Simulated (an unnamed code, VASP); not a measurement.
**CdS in two plane-wave programs**

Wanted: the spread between two codes on one cell, functional and k mesh. The cell is generated by rule, not measured, and may not be a known phase. The cell comes out of the VASP series on this material, whose earlier steps may have relaxed, scaled or displaced it; both programs get it as it stands.

Program: the unnamed code. Level of theory: plane waves, with VASP 6.6.1 beside it; single point at LDA. Results are calculated unless marked as measured.

**1. Starting point**

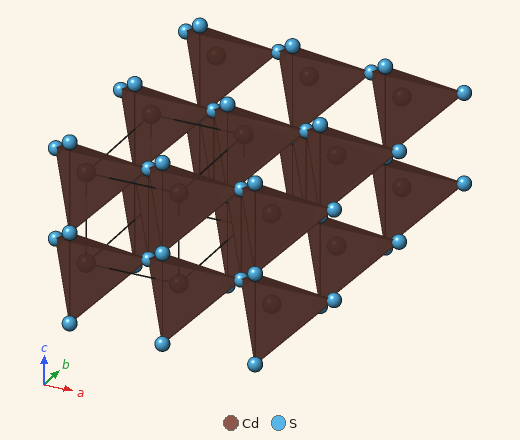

The cell as given, from a free direction (cadmium brown, sulfur blue). 2×2×1 cells are drawn. Some periodic images of atoms are drawn too.

Coordinates:

```cif
data_structure
_symmetry_space_group_name_H-M 'P 1'
_symmetry_Int_Tables_number 1
_cell_length_a 4.1219
_cell_length_b 5.8265
_cell_length_c 4.0269
_cell_angle_alpha 90.000
_cell_angle_beta 90.000
_cell_angle_gamma 90.000
_cell_volume 96.71
loop_
_atom_site_label
_atom_site_type_symbol
_atom_site_fract_x
_atom_site_fract_y
_atom_site_fract_z
_atom_site_occupancy
Cd1 Cd 0.00000 0.00262 0.00000 1
Cd2 Cd 0.50000 0.50262 0.50000 1
S3 S 0.50000 0.24738 0.00000 1
S4 S 0.00000 0.74738 0.50000 1
```

**2. The unnamed code: single point, LDA**

The unnamed code runs on its default PAW (the set named soft_2) files.

With cell and atoms fixed, the geometry can't cause a difference; cores, projectors, grids and the points listed under the comparison can.

input.yaml reads:

```yaml
crystal:
  lattice:
    - [4.121872045, 0.0, 0.0]
    - [0.0, 5.826499486, 0.0]
    - [0.0, 0.0, 4.026946716]
  atoms:
    - { symbol: Cd, position: [0.0, 0.0026241596, 0.0] }
    - { symbol: Cd, position: [0.5, 0.5026241596, 0.5] }
    - { symbol: S, position: [0.5, 0.2473758404, 0.0] }
    - { symbol: S, position: [0.0, 0.7473758404, 0.5] }
hamiltonian:
  xc: lda
  pseudopotentials: { kind: paw }
kpoints:
  mp_grid: { grid: [7, 5, 7] }
scf:
  occupations: { method: gaussian, width: 0.02 }
  n_extra_bands: 5
output:
  forces: true
  stress: true
  eigenvalues: true
```

Run with:

```bash
> dft run input.yaml --threads 8 --pin off --max-ram 18432MiB --backend cpu --events-out ev --progress --plain --runs-dir out
```

Numbers of over 12 decimals in the logs are rounded to 6 here.

The program printed:

```text
scf.n_extra_bands = 5 over 26 filled bands (N_el = 52.0): the run solves 31 bands
Engine: dft, aarch64-unknown-linux-gnu
Pseudopotentials: kind: paw
Pseudopotential: Cd, paw, valence charge 20, recommended cutoff 420 eV (normal), Cd.paw
Pseudopotential: S, paw, valence charge 6, recommended cutoff 420 eV (normal), S.paw
Functional definition: SPW92
  exchange = slater_x
  correlation = pw_c
Crystal: 4 atoms, lattice volume = 96.711 Å³
Basis set: ecut = 420 eV, 1899 PW (Γ)
Bands: 31, of which v1, the nominal top of the filled ones, is band 26 counted from 1 (25 counted from 0)
Symmetry: 8 space group operations
Space group: Imm2 (ITA 44), of the structure as read, at distance tolerance 4.6e-5 Å
k-points: 48 of 245 (time reversal used)
Non-local potential: Cd, projectors of the file, l = 0: 3, l = 1: 2, l = 2: 2, l = 3: 1
Non-local potential: S, projectors of the file, l = 0: 2, l = 1: 2, l = 2: 2
PAW form: soft (Blöchl's): semilocal exchange-correlation on the pseudo side does not see the compensation charge
PAW frozen core: Cd, regenerated for the run's functional, and the local potential with it (the file was generated under x = pbe(κ = 0.804, μ = 0.219515), c = pbe(β = 0.066725))
PAW frozen core: S, regenerated for the run's functional, and the local potential with it (the file was generated under x = pbe(κ = 0.804, μ = 0.219515), c = pbe(β = 0.066725))
PAW one-centre angular grid: Cd, 590 points (default); XC on 64 Gauss nodes
PAW one-centre angular grid: S, 110 points (default); XC on 64 Gauss nodes
Initial density: superposition of atomic densities (neutral atoms: chi_scale 0, normalization atom), corrected by the library's trained network
Initial wavefunctions: pseudopotential atomic-orbital guess
Functional: x = slater, c = lda
SCF iter   1: F=—  HF=-17977.301791 eV  |F-HF|=—  |Δ(HF+E_count)|=         —  Δρ=8.41e-3  dr2=6.61e-2  ethr=1.77e-3  ⟨swp⟩=6.1  Hψ=6043  notcnv=0
preconditioner: auto → Resta (q_TF=auto, 2.460 Å⁻¹)  ε∞=5.1  [insulator: Δε(μ)=0.757 eV  Ē_g=11.219 eV  σ=0.020 eV  W_gap=1.00  n_scr=28 (ndim 8)  ℏωp=22.7 eV  f_vac=0.123  D(μ)=0.00/eV (n_scr^D=0)  ε∞_Penn≈5.1]
SCF iter   2: F=—  HF=-17977.284241 eV  |F-HF|=—  |Δ(HF+E_count)|=   1.75e-2  Δρ=3.48e-3  dr2=1.25e-2  ethr=1.27e-4  ⟨swp⟩=3.0  Hψ=2971  notcnv=0  defer=48
SCF iter   3: F=—  HF=-17977.280548 eV  |F-HF|=—  |Δ(HF+E_count)|=   3.69e-3  Δρ=9.64e-4  dr2=8.37e-4  ethr=2.41e-5  ⟨swp⟩=2.0  Hψ=1915  notcnv=0  defer=48
SCF iter   4: F=—  HF=-17977.280396 eV  |F-HF|=—  |Δ(HF+E_count)|=   1.52e-4  Δρ=2.73e-4  dr2=9.46e-5  ethr=1.61e-6  ⟨swp⟩=2.1  Hψ=2308  notcnv=0  defer=48
SCF iter   5: F=—  HF=-17977.280373 eV  |F-HF|=—  |Δ(HF+E_count)|=   2.23e-5  Δρ=7.72e-5  dr2=6.84e-6  ethr=1.82e-7  ⟨swp⟩=2.9  Hψ=2607  notcnv=0  defer=48
SCF iter   6: F=—  HF=-17977.280377 eV  |F-HF|=—  |Δ(HF+E_count)|=   3.42e-6  Δρ=1.19e-5  dr2=1.77e-7  ethr=1.32e-8  ⟨swp⟩=2.1  Hψ=1669  notcnv=0  defer=48
SCF iter   7: F=-17977.280377 eV  HF=-17977.280377 eV  |F-HF|=1.75e-9  |Δ(HF+E_count)|=   1.30e-7  Δρ=2.59e-6  dr2=6.05e-9  ethr=1.92e-10  ⟨swp⟩=8.1  Hψ=5548  notcnv=0
SCF 1 converged in 7 iterations: F = -17977.280377 eV  dr2 = 6.05e-9
  greatest PAW one-centre occupation: 1.000 electrons in one spin orbital (limit 2), on the Cd atom at site 1 (counted from 0), in its partial waves of l = 0
SCF converged after 7 iterations
Free energy (F): -17977.280377 eV
Harris-Foulkes:  -17977.280377 eV  (|F-HF|=1.75e-9)
Internal energy: -17977.280377 eV  (E = F + TS)
E sigma→0 (E₀):  -17977.280377 eV
Fermi energy:    7.484507 eV
--- Per-component energies (eV) ---
  E_band       = -1012.012907
  E_kinetic    = 1224.929030
  E_local      = -7958.452579  (includes V_loc(G=0)·N_el)
  E_nonlocal   = 140.828630
  E_hartree    = 3646.276141
  E_xc         = -543.464099
  E_vxc        = -618.163306  (∫ρ·V_xc dr)
  E_paw        = -9032.508058  (= ΣΔE_a)
  E_vpaw       = -1093.702650  (= ΣTr[D̂ρ^β])
  E_aug_tail   = 0.000026  (compensation charges beyond the density's cutoff)
  E_ewald      = -5456.729000
  E_core_change = 1.839533  (= ΣΔE_core)
  E_smearing   = -0.000000  (= −TS)
  E_closure    = 0.000000  (closes the sum)
  Σ components = -17977.280377   (vs F -17977.280377, Δ=0.00e0)
--- Forces (eV/Å), atoms counted from 1 ---
  atom   1  Cd     0.00000000    -0.00474976     0.00000000
  atom   2  Cd     0.00000000    -0.00474976     0.00000000
  atom   3  S      0.00000000     0.00474949     0.00000000
  atom   4  S      0.00000000     0.00474949     0.00000000
  max |Σ_I F_I| component: 5.40e-7 eV/Å
--- Stress (GPa, compression-positive) ---
       -1.492850      -0.000000       0.000000
       -0.000000      -1.104698      -0.000000
        0.000000      -0.000000      -0.209772
  P = ⅓ Tr σ = -0.9358 GPa (-9.358 kbar)
--- Band table (eV; the first three rows and the last of 48) ---
  k-point 0: bands = [... 22 lower, 5.1248, 6.9650, 6.9719, 7.0571, 7.9119, 10.2601, 11.2844, 13.1861, ... 1 higher]
  k-point 1: bands = [... 22 lower, 5.0522, 6.0871, 6.7430, 6.9055, 8.7585, 10.5518, 11.8064, 13.0868, ... 1 higher]
  k-point 2: bands = [... 22 lower, 4.8283, 5.4112, 6.0838, 6.7102, 9.7983, 10.9946, 12.6577, 12.7222, ... 1 higher]
  k-point 47: bands = [... 22 lower, 4.3420, 4.5161, 5.0075, 5.1060, 11.5924, 11.9284, 12.1127, 12.3985, ... 1 higher]
```

Wall time 3.3 s (8 threads of Arm Neoverse N1, shared host); peak memory 0.44 GiB.

Reading the cycles: dr2 is the Hartree energy of the density residual (eV), the measure of convergence; HF is the Harris–Foulkes estimate of the energy, which meets the free energy F at convergence.

The run ends at a pressure of -0.94 GPa, with forces up to 0.0047 eV/Å.

**3. VASP: single point, LDA**

The same cell, functional (in two slightly different forms), mesh and smearing now go to VASP, with its own data sets and cutoff.

Lines of VASP's logs that name or quote its potential files are left out.

INCAR reads:

```
SYSTEM = CdS
PREC = Accurate
ENCUT = 420
EDIFF = 1E-06
NELM = 100
ISMEAR = 0
SIGMA = 0.02
LREAL = .FALSE.
ALGO = Normal
GGA = CA
NBANDS = 23
LWAVE = .FALSE.
LCHARG = .FALSE.
KPAR = 8
```

POSCAR reads:

```
CdS
1.0
    4.1218720450      0.0000000000      0.0000000000
    0.0000000000      5.8264994860      0.0000000000
    0.0000000000      0.0000000000      4.0269467160
Cd S
2 2
Direct
    0.0000000000      0.0026241596      0.0000000000
    0.5000000000      0.5026241596      0.5000000000
    0.5000000000      0.2473758404      0.0000000000
    0.0000000000      0.7473758404      0.5000000000
```

KPOINTS reads:

```
Automatic mesh
0
Gamma
7 5 7
0 0 0
```

KPOINTS_OPT reads:

```
Line mode
6
Line-mode
Reciprocal
  0.00000000   0.65000000   0.00000000
  0.00000000   1.00000000   0.00000000

  0.32500000   0.00000000   0.32500000
  0.50000000   0.00000000   0.50000000

  0.00000000   0.50000000   0.50000000
  0.50000000   0.50000000   0.00000000
```

The projector-augmented-wave data sets are Cd and S (LDA family, release 64).

Run with:

```bash
> mpirun -np 8 vasp_std
```

The program printed:

```text
[banner, memory and clock lines left out]
running    8 mpi-ranks, on    1 nodes
 distrk:  each k-point on    1 cores,    8 groups
 distr:  one band on    1 cores,    1 groups

 POSCAR found type information on POSCAR CdS
 POSCAR found :  2 types and       4 ions
|                                                                             |
|           W    W    AA    RRRRR   N    N  II  N    N   GGGG   !!!           |
|           W    W   A  A   R    R  NN   N  II  NN   N  G    G  !!!           |
|           W    W  A    A  R    R  N N  N  II  N N  N  G       !!!           |
|           W WW W  AAAAAA  RRRRR   N  N N  II  N  N N  G  GGG   !            |
|           WW  WW  A    A  R   R   N   NN  II  N   NN  G    G                |
|           W    W  A    A  R    R  N    N  II  N    N   GGGG   !!!           |
|                                                                             |
|     For optimal performance we recommend to set                             |
|       NCORE = 2 up to number-of-cores-per-socket                            |
|     NCORE specifies how many cores store one orbital (NPAR=cpu/NCORE).      |
|     This setting can greatly improve the performance of VASP for DFT.       |
|     The default, NCORE=1 might be grossly inefficient on modern             |
|     multi-core architectures or massively parallel machines. Do your        |
|     Unfortunately you need to use the default for GW and RPA                |
|     calculations (for HF NCORE is supported but not extensively tested      |
|     yet).                                                                   |
|                                                                             |

 LDA part: xc-table for (Slater(with rela. corr.)+CA(PZ))
 , standard interpolation
 POSCAR, INCAR and KPOINTS ok, starting setup
 FFT: planning ... GRIDC
 FFT: planning ... GRID_SOFT
 FFT: planning ... GRID
 WAVECAR not read
 entering main loop
       N       E                     dE             d eps       ncg     rms          rms(c)
DAV:   1     0.224865028342E+03    0.22487E+03   -0.16090E+04  2216   0.122E+03
DAV:   2    -0.415589362803E+01   -0.22902E+03   -0.22318E+03  2509   0.332E+02
DAV:   3    -0.157241882696E+02   -0.11568E+02   -0.11532E+02  2705   0.767E+01
DAV:   4    -0.158356997240E+02   -0.11151E+00   -0.11148E+00  2551   0.742E+00
DAV:   5    -0.158376649292E+02   -0.19652E-02   -0.19650E-02  2803   0.935E-01    0.121E+01
DAV:   6    -0.148548696025E+02    0.98280E+00   -0.22259E+00  2921   0.165E+01    0.930E+00
DAV:   7    -0.148211002229E+02    0.33769E-01   -0.73045E-01  2642   0.498E+00    0.387E+00
DAV:   8    -0.148083862991E+02    0.12714E-01   -0.12544E-01  2710   0.367E+00    0.528E-01
DAV:   9    -0.148060074461E+02    0.23789E-02   -0.23030E-02  2974   0.198E+00    0.142E-01
DAV:  10    -0.148057579271E+02    0.24952E-03   -0.12544E-03  2860   0.388E-01    0.757E-02
DAV:  11    -0.148057659951E+02   -0.80680E-05   -0.84894E-05  2712   0.618E-02    0.864E-02
DAV:  12    -0.148057796450E+02   -0.13650E-04   -0.89251E-05  2621   0.417E-02    0.150E-01
DAV:  13    -0.148059225504E+02   -0.14291E-03   -0.24955E-04  2530   0.698E-02    0.431E-01
DAV:  14    -0.148062276234E+02   -0.30507E-03   -0.26020E-04  2537   0.824E-02    0.710E-01
DAV:  15    -0.148057677222E+02    0.45990E-03   -0.16044E-03  2306   0.206E-01    0.327E-02
DAV:  16    -0.148057723433E+02   -0.46211E-05   -0.34747E-05  2684   0.328E-02    0.534E-02
DAV:  17    -0.148057695101E+02    0.28332E-05   -0.32177E-06  2411   0.973E-03    0.273E-02
DAV:  18    -0.148057689051E+02    0.60501E-06   -0.51647E-06  2502   0.104E-02
   1 F= -.14805769E+02 E0= -.14805769E+02  d E =-.479892E-24
 Start KPOINTS_OPT (optional k-point list driver)
k-point batch [1-18\18]
       N       E                     dE             ncg
DAV:   1     0.331223155744E+04   -0.10676E+05      828
DAV:   2    -0.774601317178E+03   -0.40868E+04      940
DAV:   3    -0.974111126029E+03   -0.19951E+03      954
DAV:   4    -0.975912629728E+03   -0.18015E+01      989
DAV:   5    -0.975942981309E+03   -0.30352E-01     1039
DAV:   6    -0.975943738700E+03   -0.75739E-03     1025
DAV:   7    -0.975943761547E+03   -0.22848E-04      997
DAV:   8    -0.975943762192E+03   -0.64438E-06      762
```

Parts of OUTCAR (step 3):

```text
ion  position               nearest neighbor table
   1  0.000  0.003  0.000-   4 2.50   4 2.50   3 2.51   3 2.51
   2  0.500  0.503  0.500-   3 2.50   3 2.50   4 2.51   4 2.51
   3  0.500  0.247  0.000-   2 2.50   2 2.50   1 2.51   1 2.51
   4  0.000  0.747  0.500-   1 2.50   1 2.50   2 2.51   2 2.51

  LATTYP: Found a simple orthorhombic cell.
 ALAT       =     4.0269467160
 B/A-ratio  =     1.0235725317
 C/A-ratio  =     1.4468777207

 Subroutine GETGRP returns: Found  4 space group operations
 (whereof  4 operations were pure point group operations)

The static configuration has the point symmetry C_2v.

 Found     48 irreducible k-points:

   k-points           NKPTS =     48   k-points in BZ     NKDIM =     48   number of bands    NBANDS=     23

   dimension x,y,z NGX =    28 NGY =   40 NGZ =   28
   dimension x,y,z NGXF=    56 NGYF=   80 NGZF=   56

   ENCUT  =  420.0 eV  30.87 Ry    5.56 a.u.   6.89  9.74  6.73*2*pi/ulx,y,z

   NELECT =      36.0000    total number of electrons

 k-points in reciprocal lattice and weights: Automatic mesh
   0.00000000  0.00000000  0.00000000       0.004
   0.14285714  0.00000000  0.00000000       0.008
   0.28571429  0.00000000  0.00000000       0.008
   0.42857143  0.00000000  0.00000000       0.008
   0.00000000  0.20000000  0.00000000       0.008
   0.14285714  0.20000000  0.00000000       0.016
   0.28571429  0.20000000  0.00000000       0.016
   0.42857143  0.20000000  0.00000000       0.016
   0.00000000  0.40000000  0.00000000       0.008
[...]
0.28571429  0.40000000  0.42857143       0.033
   0.42857143  0.40000000  0.42857143       0.033

 average (electrostatic) potential at core
       1 -39.9470       2 -39.9470       3 -89.6752       4 -89.6752

 E-fermi :   1.5504

 k-point     1 :       0.0000    0.0000    0.0000
  band No.  band energies     occupation
    ...
     14      -0.7299      2.00000
     15      -0.5227      2.00000
     16       1.3213      2.00000
     17       1.3292      2.00000
     18       1.4147      2.00000
     19       2.2976      0.00000
     20       4.6113      0.00000
     21       5.6566      0.00000
     22       7.5667      0.00000
     23       7.7160      0.00000

 k-point     2 :       0.1429    0.0000    0.0000
  band No.  band energies     occupation
    ...
     14      -1.0910      2.00000
     15      -0.3976      2.00000
     16       0.3642      2.00000
     17       1.0652      2.00000
     18       1.3582      2.00000
     19       3.1717      0.00000
     20       5.1174      0.00000
     21       5.9483      0.00000
     22       7.3246      0.00000
     23       7.9831      0.00000

 k-point     3 :       0.2857    0.0000    0.0000
  band No.  band energies     occupation
    ...
     14      -1.4675      2.00000
     15      -0.8896      2.00000
     16      -0.0598      2.00000
     17       0.3615      2.00000
     18       1.1722      2.00000
     19       4.2734      0.00000
     20       5.6920      0.00000
     21       6.7696      0.00000
     22       7.1561      0.00000
     23       8.2057      0.00000

  Total       -0.7675128     -0.5305120      0.0026461      0.0000000      0.0000000      0.0000000
  in kB      -12.7150506     -8.7887612      0.0438371      0.0000000      0.0000000      0.0000000
  external PRESSURE =      -7.1533249 kB  Pullay stress =       0.0000000 kB

  energy-cutoff  :      420.00
  volume of cell :       96.71
      direct lattice vectors                 reciprocal lattice vectors
     4.121872045  0.000000000  0.000000000     0.242608210  0.000000000  0.000000000
     0.000000000  5.826499486  0.000000000     0.000000000  0.171629638  0.000000000
     0.000000000  0.000000000  4.026946716     0.000000000  0.000000000  0.248327100

 POSITION                                       TOTAL-FORCE (eV/Angst)
 -----------------------------------------------------------------------------------
      0.00000      0.01529      0.00000        -0.000000     -0.001690      0.000000
      2.06094      2.92854      2.01347         0.000000     -0.001690      0.000000
      2.06094      1.44134      0.00000        -0.000000      0.001690      0.000000
      0.00000      4.35458      2.01347        -0.000000      0.001690      0.000000
 -----------------------------------------------------------------------------------
    total drift:                                0.000000      0.001036      0.000001

  FREE ENERGIE OF THE ION-ELECTRON SYSTEM (eV)
  ---------------------------------------------------
  free  energy   TOTEN  =       -14.8057689051 eV

  energy  without entropy=      -14.8057689051  energy(sigma->0) =      -14.80576891

[... 3 further parts left out ...]
```

The run ends at a pressure of -0.72 GPa, with forces up to 0.0017 eV/Å.

**4. Differences**

Known differences besides the PAW data sets themselves: the two LDA forms differ slightly; the data sets hold 52 valence electrons in the unnamed code (default PAW (the set named soft_2) files) and 36 in VASP; the unnamed code makes its cores anew for this functional, VASP keeps those of its LDA data sets. Total energies have different zeros and are not compared.

Both answers:

```
              quantity  unnamed  VASP  difference
        pressure (GPa)   -0.94  -0.72       -0.22
gap on the k mesh (eV)   0.855  0.883      -0.028
```

At this near-relaxed geometry the largest component of a force difference is 3 meV/Å.

**5. What came out**

```
difference in gap on the k mesh (single point, LDA) : -0.028 eV
```

In words: The difference in gap on the k mesh is -0.028 eV (single point, LDA), within the 0.08 eV picked in this series as the mark of a large difference. How closely two codes agree says nothing of how well the functional describes the real material.

[Lines on the potential files, build, host, timing and source positions are cut from VASP's logs without a mark.]

[Logs are printed without paths, hosts, clocks, repeated set-up lines and the standing remarks that a program may print on its own settings, such as how far it seeks lower states.]

[Hosts, paths, dates, database ids (printed as entryN), source tags and the programs' standing remarks are cut or masked in the printed files.]
